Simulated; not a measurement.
# What ZnBr2 (model cell, started as rutile) distorts into

Which phase does ZnBr2 (model cell, started as rutile) fall into along its unstable mode, and how much energy does it gain?

Calculated with an electronic-structure code; DFT PBEsol, scalar-relativistic, plane waves, PAW.

The structure was built from a prototype and need not be the compound's stable phase.

### Step 1. Starting point

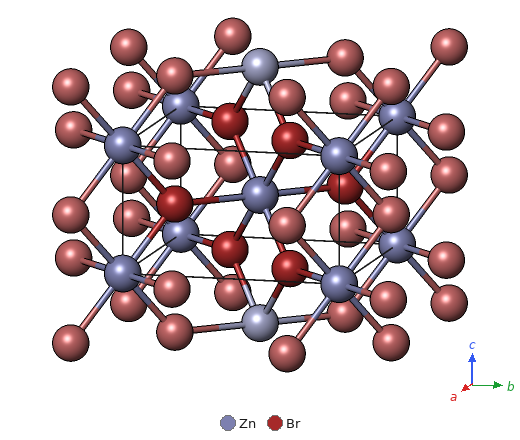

The cell as given, slightly off an axis (zinc blue, bromine red). Some periodic images of atoms are drawn too.

### Step 2. Phonons on a q mesh

The cell comes from relaxations at this level that are not shown. The mesh has a single point along some directions, so zone-edge points there are not solved. Linear response on a 1×1×2 q mesh gives force constants as far as a supercell of that size would.

The input, input.yaml:

```yaml
crystal:
  lattice:
    - [6.3778174714, 0.0, 0.0]
    - [0.0, 6.3778174714, 0.0]
    - [0.0, 0.0, 3.7095408363]
  atoms:
    - { symbol: Zn, position: [0.0, 0.0, 0.0] }
    - { symbol: Zn, position: [0.5, 0.5, 0.5] }
    - { symbol: Br, position: [0.3103537835, 0.3103537835, 0.0] }
    - { symbol: Br, position: [0.6896462165, 0.6896462165, 0.0] }
    - { symbol: Br, position: [0.8103537835, 0.1896462165, 0.5] }
    - { symbol: Br, position: [0.1896462165, 0.8103537835, 0.5] }
kpoints:
  mp_grid: { grid: [4, 4, 6] }
hamiltonian:
  xc: pbesol
scf:
  occupations: { method: fixed }
output:
  eigenvalues: true
phonons:
  method: dfpt
  dielectric: true
  rigid_motions: translations
  raman: true
  qmesh: [1, 1, 2]
  temperatures: { t_max: 1000, t_step: 50 }
  qpath:
    path:
      - [[0.0, 0.0, 0.0], [0.0, 0.5, 0.0], [0.5, 0.5, 0.0], [0.0, 0.0, 0.0], [0.0, 0.0, 0.5], [0.0, 0.5, 0.5], [0.5, 0.5, 0.5], [0.0, 0.0, 0.5]]
      - [[0.0, 0.5, 0.0], [0.0, 0.5, 0.5]]
      - [[0.5, 0.5, 0.0], [0.5, 0.5, 0.5]]
    npoints: 10
```

Run with:

```console
$ dft run input.yaml --threads 8 --pin off --max-ram 14336MiB --backend cpu --events-out ev --progress --plain --runs-dir out
```

Numbers of over 12 decimals in the logs are rounded to 6 here.

The program printed:

```text
Warning: phonons: the dynamical matrix that this run interpolates holds no multipole term above the dipole-dipole one, and a site of this crystal is no centre of inversion, so its interpolated transverse optical and acoustic branches and sound speeds can stay off near Gamma, and the density of states and the thermodynamics with them. What a run solves at a wave vector of phonons.qpoints, Gamma apart, where the deck admits one, is free of this, and under fd what a larger phonons.supercell samples
Engine: dft, x86_64-unknown-linux-gnu
Pseudopotentials: kind: paw
Pseudopotential: Zn, paw, valence charge 12, recommended cutoff 420 eV (normal), Zn.paw
Pseudopotential: Br, paw, valence charge 7, recommended cutoff 420 eV (normal), Br.paw
Functional definition: PBEsol
  exchange = pbesol_x
  correlation = pbesol_c
Crystal: 6 atoms, lattice volume = 150.891 Å³
Basis set: ecut = 420 eV, 2969 PW (Γ), exchange–correlation on 96×96×60 points (8 copies of the dense FFT grid, shifted against one another)
Bands: 32, of which v1, the nominal top of the filled ones, is band 26 counted from 1 (25 counted from 0)
Symmetry: 16 space group operations
k-points: 52 of 96 (irreducible under 1 space group operation, time reversal used)
Non-local potential: Zn, projectors of the file, l = 0: 2, l = 1: 2, l = 2: 3, l = 3: 1
Non-local potential: Br, projectors of the file, l = 0: 2, l = 1: 2, l = 2: 2
PAW form: soft (Blöchl's): semilocal exchange-correlation on the pseudo side does not see the compensation charge
PAW frozen core: Zn, regenerated for the run's functional, and the local potential with it (the file was generated under x = pbe(κ = 0.804, μ = 0.219515), c = pbe(β = 0.066725))
PAW frozen core: Br, regenerated for the run's functional, and the local potential with it (the file was generated under x = pbe(κ = 0.804, μ = 0.219515), c = pbe(β = 0.066725))
PAW one-centre angular grid: Zn, 590 points (default); XC on 64 Gauss nodes
PAW one-centre angular grid: Br, 110 points (default); XC on 64 Gauss nodes
Initial density: superposition of atomic densities (neutral atoms: chi_scale 0, normalization atom), corrected by the library's trained network
Initial wavefunctions: pseudopotential atomic-orbital guess
Functional: x = pbesol(κ = 0.804, μ = 0.123457), c = pbesol(β = 0.046)
SCF iter   1: F=—  HF=-17512.164432 eV  |F-HF|=—  |Δ(HF+E_count)|=         —  Δρ=3.34e-3  dr2=1.58e-2  ethr=1.77e-3  ⟨swp⟩=5.9  Hψ=7235  notcnv=0  defer=210
preconditioner: auto → Resta (q_TF=auto, 2.284 Å⁻¹)  ε∞=4.8  [insulator: Δε(μ)=1.734 eV  Ē_g=11.163 eV  n_scr=38 (ndim 8)  ℏωp=21.8 eV  f_vac=0.049  ε∞_Penn≈4.8]
SCF iter   2: F=—  HF=-17512.161998 eV  |F-HF|=—  |Δ(HF+E_count)|=   2.43e-3  Δρ=1.41e-3  dr2=4.83e-3  ethr=3.03e-5  ⟨swp⟩=2.2  Hψ=3429  notcnv=0  defer=208
SCF iter   3: F=—  HF=-17512.161338 eV  |F-HF|=—  |Δ(HF+E_count)|=   6.59e-4  Δρ=1.15e-3  dr2=1.04e-3  ethr=9.29e-6  ⟨swp⟩=2.4  Hψ=2861  notcnv=0  defer=208
SCF iter   4: F=—  HF=-17512.160890 eV  |F-HF|=—  |Δ(HF+E_count)|=   4.48e-4  Δρ=2.16e-4  dr2=4.96e-5  ethr=2.00e-6  ⟨swp⟩=2.0  Hψ=2813  notcnv=0  defer=208
SCF iter   5: F=—  HF=-17512.160902 eV  |F-HF|=—  |Δ(HF+E_count)|=   1.23e-5  Δρ=7.42e-5  dr2=1.34e-5  ethr=9.54e-8  ⟨swp⟩=2.0  Hψ=2913  notcnv=0  defer=193
SCF iter   6: F=—  HF=-17512.160900 eV  |F-HF|=—  |Δ(HF+E_count)|=   2.69e-6  Δρ=1.69e-5  dr2=5.91e-7  ethr=2.58e-8  ⟨swp⟩=2.5  Hψ=3084  notcnv=0  defer=129
SCF iter   7: F=—  HF=-17512.160901 eV  |F-HF|=—  |Δ(HF+E_count)|=   1.34e-6  Δρ=3.34e-6  dr2=2.22e-8  ethr=1.14e-9  ⟨swp⟩=2.4  Hψ=2850  notcnv=0  defer=109
SCF iter   8: F=—  HF=-17512.160901 eV  |F-HF|=—  |Δ(HF+E_count)|=   1.29e-8  Δρ=7.90e-7  dr2=1.92e-9  ethr=4.27e-11  ⟨swp⟩=2.0  Hψ=2744  notcnv=0  defer=109
SCF iter   9: F=-17512.160901 eV  HF=-17512.160901 eV  |F-HF|=1.56e-10  |Δ(HF+E_count)|=   2.22e-9  Δρ=2.01e-7  dr2=9.11e-11  ethr=1.00e-12  ⟨swp⟩=14.3  Hψ=13952  notcnv=0
SCF 1 converged in 9 iterations: F = -17512.160901 eV  dr2 = 9.11e-11
  greatest PAW one-centre occupation: 0.989 electrons in one spin orbital (limit 2), on the Zn atom at site 0 (counted from 0), in its partial waves of l = 2
DFPT response loops at Γ: preconditioner auto → Resta (q_TF=auto, 2.284 Å⁻¹)  ε∞=5.8 (no band partly filled); β = 1.00, the filter's whole step (`scf.mixing.beta` (0.50) is not read by the response loops at its default; to damp them type it under 1.00, their step now; it binds the ground state too); Broyden in place of MSR1
── the response to a field inside a basis, on 8×8×12 k-points: an SCF that follows is theirs, and a resumed run solves both again ──
Bands: 27, of which v1, the nominal top of the filled ones, is band 26 counted from 1 (25 counted from 0)
k-points: 60
Initial density: handed on by an earlier stage of this run
Initial wavefunctions: pseudopotential atomic-orbital guess (no wavefunctions were taken with the density)
Eigensolver: Dense (60 Hₖ)
SCF iter   1: F=—  HF=-17512.130995 eV  |F-HF|=—  |Δ(HF+E_count)|=         —  Δρ=2.05e-4  dr2=2.33e-5  ethr=1.00e-1
preconditioner: auto → Resta (q_TF=auto, 2.284 Å⁻¹)  ε∞=7.4  [insulator: Δε(μ)=1.873 eV  Ē_g=8.647 eV  n_scr=38 (ndim 8)  ℏωp=21.8 eV  f_vac=0.048  ε∞_Penn≈7.4]
SCF iter   2: F=—  HF=-17512.131009 eV  |F-HF|=—  |Δ(HF+E_count)|=   1.41e-5  Δρ=1.37e-4  dr2=1.22e-5  ethr=4.49e-8
SCF iter   3: F=—  HF=-17512.131015 eV  |F-HF|=—  |Δ(HF+E_count)|=   6.24e-6  Δρ=5.72e-5  dr2=2.45e-6  ethr=2.34e-8
SCF iter   4: F=—  HF=-17512.131013 eV  |F-HF|=—  |Δ(HF+E_count)|=   2.25e-6  Δρ=6.77e-6  dr2=4.41e-8  ethr=4.71e-9
SCF iter   5: F=—  HF=-17512.131013 eV  |F-HF|=—  |Δ(HF+E_count)|=   1.09e-7  Δρ=1.96e-6  dr2=6.24e-9  ethr=8.48e-11
SCF iter   6: F=—  HF=-17512.131013 eV  |F-HF|=—  |Δ(HF+E_count)|=   4.58e-9  Δρ=5.09e-7  dr2=7.70e-10  ethr=1.20e-11
SCF iter   7: F=-17512.131013 eV  HF=-17512.131013 eV  |F-HF|=6.18e-11  |Δ(HF+E_count)|=  7.60e-10  Δρ=1.49e-7  dr2=7.77e-11  ethr=1.48e-12
SCF 1 converged in 7 iterations: F = -17512.131013 eV  dr2 = 7.77e-11
  greatest PAW one-centre occupation: 0.989 electrons in one spin orbital (limit 2), on the Zn atom at site 1 (counted from 0), in its partial waves of l = 2
DFPT response loops at Γ: preconditioner auto → Resta (q_TF=auto, 2.284 Å⁻¹)  ε∞=5.7 (no band partly filled); β = 1.00, the filter's whole step (`scf.mixing.beta` (0.50) is not read by the response loops at its default; to damp them type it under 1.00, their step now; it binds the ground state too); Broyden in place of MSR1
DFPT response loops at Γ: mixed as the last ones told, above
[...]
Γ frequencies (cm⁻¹): -46.08 -46.08 -3.44 0.00 0.00 0.00 59.96 76.82 85.60 85.60 87.97 87.97 150.18 164.04 170.11 187.30 194.95 194.95
  ε∞ (high-frequency dielectric tensor):
        4.936162     0.000000     0.000000
        0.000000     4.936162     0.000000
        0.000000     0.000000     5.176417
  softest optical mode at Γ: -46.08 cm⁻¹; the repairs (sum rule, projections) moved no ω² at Γ by more than (1.32 cm⁻¹)²
  Born effective charges Z* (e; rows j = field, columns β = displacement):
    site 0:
         2.60552    0.42114    0.00000
         0.42114    2.60552    0.00000
         0.00000    0.00000    2.89768
    site 1:
         2.60552   -0.42114    0.00000
        -0.42114    2.60552    0.00000
         0.00000    0.00000    2.89768
    site 2:
        -1.30276   -0.69790    0.00000
        -0.69790   -1.30276    0.00000
         0.00000    0.00000   -1.44884
    site 3:
        -1.30276   -0.69790    0.00000
        -0.69790   -1.30276    0.00000
         0.00000    0.00000   -1.44884
    site 4:
        -1.30276    0.69790    0.00000
         0.69790   -1.30276    0.00000
         0.00000    0.00000   -1.44884
    site 5:
        -1.30276    0.69790    0.00000
         0.69790   -1.30276    0.00000
         0.00000    0.00000   -1.44884
  Z* charge neutrality: 6.474e-3 e pre-enforcement
  solved inside a basis spanned on kpoints, on 8×8×12 k-points transformed towards the longest dipole: ε∞ is read to err by 2.6e-2, Z* by 3.3e-2 e (field_mesh: kpoints solves on kpoints); Z* is corrected for what the basis lacks
  Raman tensors (in the event stream and the table raman_tensors.tsv): an entry may err by 8.8e-3 Å², one of the second-order susceptibility by 1.0e-18 pm/V (basis, points and sum rule); their sum over the sites missed zero by 1.776e-15 Å² ahead of its enforcement
  optical modes at Γ without the LO–TO term, one row a degenerate level:
      ω (cm⁻¹)  modes    IR ((D/Å)²/amu)  static Raman (Å⁴/amu)  depolarisation
        -46.08      2            10.7218                 0.0000               —
         -3.44      1             0.0000                 0.2803           0.750
         59.96      1             0.0000                 0.0000               —
         76.82      1             0.0000                 0.0000               —
         85.60      2             0.2517                 0.0000               —
         87.97      2             0.0000                 4.3397           0.750
        150.18      1             0.0000               238.2765           0.012
        164.04      1             8.3502                 0.0000               —
        170.11      1             0.0000                 0.0000               —
        187.30      1             0.0000                 8.5310           0.750
        194.95      2             3.9044                 0.0000               —
  optical modes at Γ + LO–TO along q̂ = [1.0000, 0.0000, 0.0000]:
      ω (cm⁻¹)  modes    IR ((D/Å)²/amu)  static Raman (Å⁴/amu)  depolarisation
        -46.08      1             5.3609                 0.0000               —
         -3.44      1             0.0000                 0.2803           0.750
         59.96      1             0.0000                 0.0000               —
         76.82      1             0.0000                 0.0000               —
         81.78      1             0.3218                 0.0000               —
         85.60      1             0.1259                 0.0000               —
         87.97      2             0.0000                 4.3397           0.750
        107.34      1             3.1481                 0.0000               —
        150.18      1             0.0000               238.2765           0.012
        164.04      1             8.3502                 0.0000               —
        170.11      1             0.0000                 0.0000               —
        187.30      1             0.0000                 8.5310           0.750
        194.95      1             1.9522                 0.0000               —
        215.18      1             3.9690                 0.0000               —
  optical modes at Γ + LO–TO along q̂ = [0.0000, 1.0000, 0.0000]:
      ω (cm⁻¹)  modes    IR ((D/Å)²/amu)  static Raman (Å⁴/amu)  depolarisation
        -46.08      1             5.3609                 0.0000               —
         -3.44      1             0.0000                 0.2803           0.750
         59.96      1             0.0000                 0.0000               —
         76.82      1             0.0000                 0.0000               —
         81.78      1             0.3218                 0.0000               —
         85.60      1             0.1259                 0.0000               —
         87.97      2             0.0000                 4.3397           0.750
        107.34      1             3.1481                 0.0000               —
        150.18      1             0.0000               238.2765           0.012
        164.04      1             8.3502                 0.0000               —
        170.11      1             0.0000                 0.0000               —
        187.30      1             0.0000                 8.5310           0.750
        194.95      1             1.9522                 0.0000               —
        215.18      1             3.9690                 0.0000               —
  optical modes at Γ + LO–TO along q̂ = [0.0000, 0.0000, 1.0000]:
      ω (cm⁻¹)  modes    IR ((D/Å)²/amu)  static Raman (Å⁴/amu)  depolarisation
        -46.08      2            10.7218                 0.0000               —
         -3.44      1             0.0000                 0.2803           0.750
         59.96      1             0.0000                 0.0000               —
         76.82      1             0.0000                 0.0000               —
         85.60      2             0.2517                 0.0000               —
         87.97      2             0.0000                 4.3397           0.750
        150.18      1             0.0000               238.2765           0.012
        170.11      1             0.0000                 0.0000               —
        187.30      1             0.0000                 8.5310           0.750
        194.95      2             3.9044                 0.0000               —
        222.96      1             8.3502                 0.0000               —
--- Phonons (arbitrary-q DFPT): 2 irreducible q on the 1×1×2 mesh ---
  q = [0.0000, 0.0000, 0.0000] (star 1, of the zone-centre solve; hermiticity 8.77e-6, symmetrization 4.14e-6): -46.08 -46.08 -3.44 -0.00 -0.00 -0.00 59.96 76.82 85.60 85.60 87.97 87.97 150.18 164.04 170.11 187.30 194.95 194.95
  q = [0.0000, 0.0000, -0.5000] (star 1, 4 solved perturbations in 136 linear systems a pass and spin channel, the states on 40 of 96 k-point pairs; hermiticity 2.93e-7, symmetrization 1.08e-12): -51.01 -51.01 49.98 49.98 51.78 51.78 67.32 67.32 106.37 106.37 137.38 137.38 154.98 154.98 173.51 173.51 205.29 205.29
  sum rule: each row above includes the acoustic sum rule's correction from the zone centre's row sums; it moved no ω² by more than (0.39 cm⁻¹)²
  mesh force constants: q→R imaginary residual 0.00e0; ASR residual 3.614e-5 → 0.000e0 eV/Å²; symmetrization residual 4.441e-15 eV/Å²
  interpolated dispersion: 94 rows × 18 modes
  density of states and harmonic sums: on the 10×10×18 q-mesh, interpolated from the force constants of a 1×1×2 supercell (with the dipole–dipole term)
  largest difference from the sums on the solved wave vectors: F 6.83e-1 eV, S 9.12e-4 and C_V 2.29e-4 eV/K
  zero-point energy: 0.113567 eV/cell   skipped modes (ω ≤ 0): 285, of them read as no rigid motion or as one in doubt: 282 (1.337e0 modes/cell left out, lowest -52.48 cm⁻¹)   left out of the sums: 7.44e-2 of the cell's modes: C_V's classical limit lies that fraction below 3 k_B per atom; for a crystal, a wire or a layer, F and S can be off by more, and a phonons.interpolated_qmesh denser along its periods is the remedy for the sampling
[key lines of the parts left out:]
SCF converged after 9 iterations
Free energy (F): -17512.160901 eV
Fermi energy:    3.815383 eV
```

Elapsed: 3.2 min, on 8 threads of Intel Xeon 6975P-C (Granite Rapids), shared host; peak memory 3.6 GiB.

The column dr2 measures how far the density is from self-consistency, as an energy; F and HF (Harris–Foulkes) agree once it is small.

Numbers from this step:

```
gap on the k-mesh                                             : 1.788 eV
volume per atom                                               : 25.15 Å³
sum-rule residual before enforcement                          : 3.61e-5 eV/Å²
miss of the charge sum rule                                   : 0.006474 e
estimated error of the dielectric tensor                      : 0.02650
estimated error of the Born charges                           : 0.03295 e
point group                                                   : 4/mmm
highest optical mode at the zone centre (no LO-TO term)       : 194.9 cm⁻¹
lowest optical zone-centre mode                               : -46.08 cm⁻¹
mean high-frequency dielectric constant                       : 5.016
largest Born charge (third of the trace)                      : 2.703 e
top of the zone-centre spectrum with the field                : 223.0 cm⁻¹
lowest mode on the q mesh (acoustic modes at Γ apart)         : -51.01 cm⁻¹
highest frequency at a solved wavevector (no LO-TO term at Γ) : 205.3 cm⁻¹
```

Frequencies (cm⁻¹) solved at each irreducible wavevector; negative means imaginary. Frequencies by wavevector, by row:

| q in reciprocal lattice units | star | mode 1 | mode 2 | mode 3 | mode 4 | mode 16 | mode 17 | mode 18 |
| --- | --- | --- | --- | --- | --- | --- | --- | --- |
| 0 0 0 | 1 | -46.1 | -46.1 | -3.4 | 0 | 187.3 | 194.9 | 194.9 |
| 0 0 -0.5 | 1 | -51 | -51 | 50 | 50 | 173.5 | 205.3 | 205.3 |

Symmetry leaves 2 wavevectors to solve. The lowest mode among them, the acoustic zeros apart, lies at q = (0, 0, -0.5) and is imaginary, 51.0i cm⁻¹, so the energy falls along it.

The log warns of the k mesh: “the force constants stand on the 4×4×6 k-mesh, whose period is 9.90 times the interband length at k = (0.0000, 0.0000, 0.0000), direct gap 1.788 eV, under 14: take them and everything formed from them as unconverged”.

### Step 3. The mode frozen in, largest atomic shift 0 Å

The mode followed lies at q = (0, 0, -0.5) with frequency 51.0i cm⁻¹ and is 2-fold degenerate, the softest among the wavevectors solved. At small amplitude the distorted cell has space group no. 96 by a symmetry search on the positions. The undistorted cell that holds it gives the zero of energy on the same k mesh.

System of this step: ZnBr2 (model cell, started as rutile). It takes space group P4_2/mnm (No. 136, tetragonal). The conventional cell has a = 6.378 Å, b = 6.378 Å, c = 3.710 Å, α = 90.00°, β = 90.00°, γ = 90.00°. Nearest to Zn lie 6 Br at 2.52 to 2.80 Å. Br has 3 Zn at 2.52 to 2.80 Å nearest. Farther neighbours and most contacts between anions are not listed.

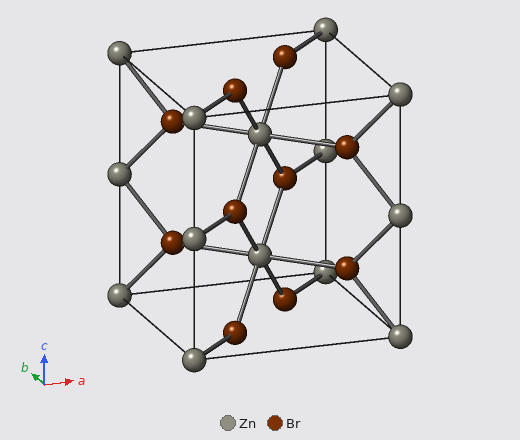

The cell of this step (zinc grey, bromine brown). Some periodic images of atoms are drawn too.

The input, input.yaml:

```yaml
crystal:
  lattice:
    - [6.3778174714, 0.0, 0.0]
    - [0.0, 6.3778174714, 0.0]
    - [0.0, 0.0, 7.4190816726]
  atoms:
    - { symbol: Zn, position: [0.0, 0.0, 0.0] }
    - { symbol: Zn, position: [0.0, 0.0, 0.5] }
    - { symbol: Zn, position: [0.5, 0.5, 0.25] }
    - { symbol: Zn, position: [0.5, 0.5, 0.75] }
    - { symbol: Br, position: [0.3103537835, 0.3103537835, 0.0] }
    - { symbol: Br, position: [0.3103537835, 0.3103537835, 0.5] }
    - { symbol: Br, position: [0.6896462165, 0.6896462165, 0.0] }
    - { symbol: Br, position: [0.6896462165, 0.6896462165, 0.5] }
    - { symbol: Br, position: [0.8103537835, 0.1896462165, 0.25] }
    - { symbol: Br, position: [0.8103537835, 0.1896462165, 0.75] }
    - { symbol: Br, position: [0.1896462165, 0.8103537835, 0.25] }
    - { symbol: Br, position: [0.1896462165, 0.8103537835, 0.75] }
kpoints:
  mp_grid: { grid: [4, 4, 4] }
hamiltonian:
  xc: pbesol
scf:
  occupations: { method: gaussian, width: 0.02 }
output:
  forces: true
  stress: true
  eigenvalues: true
```

The program printed:

```text
[...]
Crystal: 12 atoms, lattice volume = 301.783 Å³
Basis set: ecut = 420 eV, 5909 PW (Γ), exchange–correlation on 90×90×100 points (8 copies of the dense FFT grid, shifted against one another)
Bands: 64, of which v1, the nominal top of the filled ones, is band 52 counted from 1 (51 counted from 0)
Symmetry: 32 space group operations
[...]
k-points: 18 of 64
[...]
k-point 0: bands = [... 48 lower, 3.4184, 3.4923, 3.4923, 3.8151, 5.6035, 7.3239, 7.3239, 8.3715, ... 4 higher]
  k-point 1: bands = [... 48 lower, 3.1244, 3.5285, 3.5285, 3.7336, 6.2225, 6.8790, 8.1804, 8.8756, ... 4 higher]
  k-point 2: bands = [... 48 lower, 3.4210, 3.4210, 3.4812, 3.4812, 6.7399, 6.7399, 9.0808, 9.0808, ... 4 higher]
  k-point 17: bands = [... 48 lower, 3.3703, 3.3703, 3.3703, 3.3703, 7.5982, 7.5982, 7.5982, 7.5982, ... 4 higher]
[key lines of the parts left out:]
SCF converged after 8 iterations
Free energy (F): -35024.324666 eV
Fermi energy:    4.709339 eV
P = ⅓ Tr σ = -0.0037 GPa (-0.037 kbar)
```

The job ended after 4.1 s (8 threads; peak memory 1.3 GiB; 24 s of CPU time).

Numbers from this step:

| Quantity | Value |
| --- | --- |
| pressure | -0.003726 GPa |
| energy from the undistorted cell | 0 meV/atom |

At this level the gap is 1.79 eV on the k-mesh of the self-consistent run, which can miss the band edges.

[end of part 1 of 2]

[Logs are printed without paths, hosts, clocks, repeated set-up lines and the standing remarks that a program may print on its own settings, such as how far it seeks lower states.]

[Hosts, paths, dates, database ids (printed as entryN), source tags and the programs' standing remarks are cut or masked in the printed files.]
